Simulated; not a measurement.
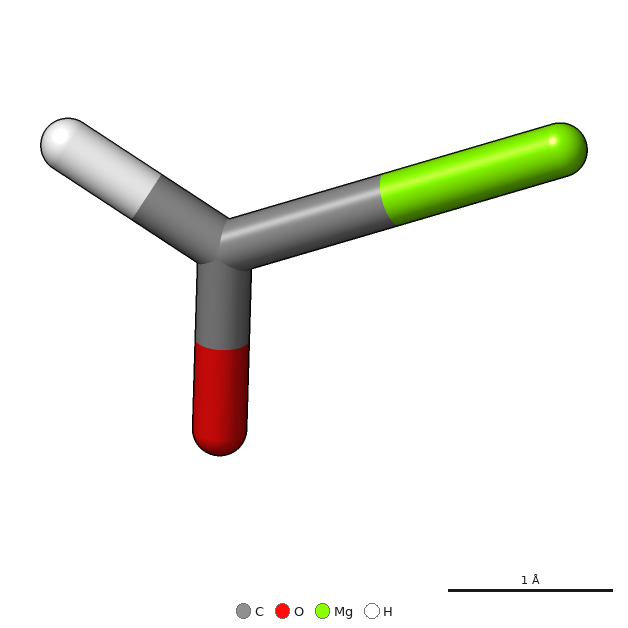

Starting geometry of the run.

Input file:

```yaml
crystal:
  periodic: [false, false, false]
  atoms:
    - {symbol: C, position_ang: [-0.095583, 0.246781, -0.094285]}
    - {symbol: O, position_ang: [-1.305446, 0.144011, -0.088239]}
    - {symbol: Mg, position_ang: [1.029949, -1.624955, 0.631292]}
    - {symbol: H, position_ang: [0.371080, 1.234164, -0.448769]}
basis:
  gaussian: {orbitals: def2-TZVP}
magnetization: {spin_polarized: true, initial_magnetization: 1}
hamiltonian: {xc: pbe0, dispersion: d4}
relax: {f_tol: 0.005, max_steps: 200}
```

Command:

```sh
dft run in.yaml --threads 2 --pin off --events-out ev --progress --plain --max-ram 4352MiB
```

Result (its end):

```
663 factors; their error is unknown
mean field -8537.70121873 eV, -313.7547327265 hartree, gradient 1.8e-5 eV, S^2 0.758894; 3 other end points of the search recorded, 0 dependent functions left out
the calculation of the forces begins
reference -8537.70125064 eV, -313.7547338994 hartree; 14, 13 occupied and 86, 87 virtual orbitals, 663 factors
Total energy: -8537.75865334 eV, -313.7568434094 hartree
Atom 0 at    -0.085642     0.235618    -0.089830 Å, force    -0.000002     0.000005    -0.000011 eV/Å
Atom 1 at    -1.286137     0.142579    -0.087168 Å, force    -0.000274     0.000079    -0.000033 eV/Å
Atom 2 at     1.007591    -1.586551     0.616338 Å, force     0.000144     0.000039    -0.000009 eV/Å
Atom 3 at     0.364188     1.208355    -0.439341 Å, force     0.000133    -0.000122     0.000053 eV/Å
Dipole moment:     0.456471    -0.104830     0.051088 e Å
```

Run time: the PBE0-D4/def2-TZVP run behind this (4 atoms in its input) took 13 s of wall time on 2 threads of Arm Neoverse V2. The host was shared, so the time is rough. The program was a development build.
